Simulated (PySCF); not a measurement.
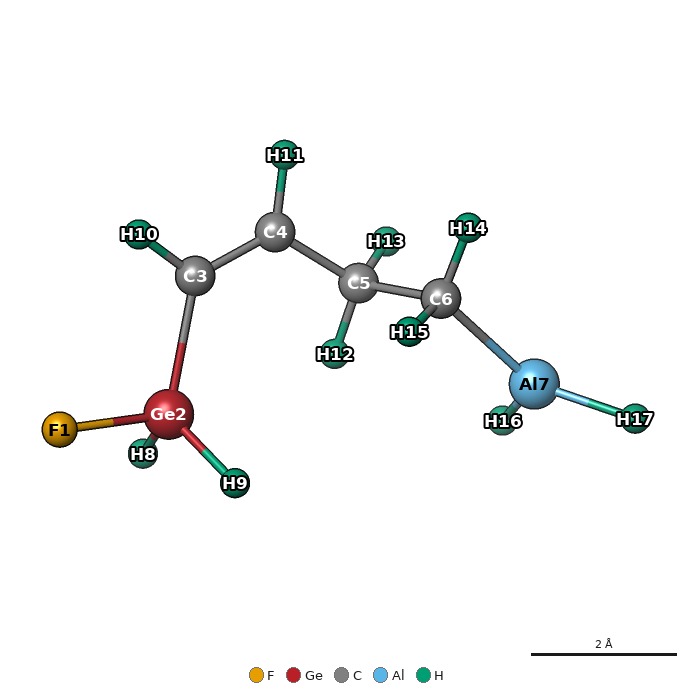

Numbered structure. The computed structure is the end point of a GFN2-xTB optimisation. No frequency run is at hand to confirm it as a minimum.

### Describe the coordination of atom 6.

C6 has 4 neighbours (C5 at 1.55, Al7 at 2.00, H14 at 1.10, H15 at 1.10 Å); the arrangement is tetrahedral.

### How are the neighbours of atom 3 arranged?

C3 has 3 neighbours (Ge2 at 1.95, C4 at 1.33, H10 at 1.08 Å); the arrangement is trigonal planar.

### What is the geometry at C4?

C4 has 3 neighbours (C3 at 1.33, C5 at 1.49, H11 at 1.09 Å); the arrangement is trigonal planar.

### How are the neighbours of atom 2 arranged?

Ge2 has 4 neighbours (F1 at 1.75, C3 at 1.95, H8 at 1.51, H9 at 1.51 Å); the arrangement is tetrahedral.

### What is the dihedral angle Ge2–C3–C4–C5?

2° in size, that is syn (eclipsed).

The TDDFT PBE0/def2-SVPD run behind this (17 atoms in its input) needed 96 s of wall time on one thread of Arm Neoverse N1, with a peak memory of 0.98 GiB. The host was shared with other jobs, which can slow a run.
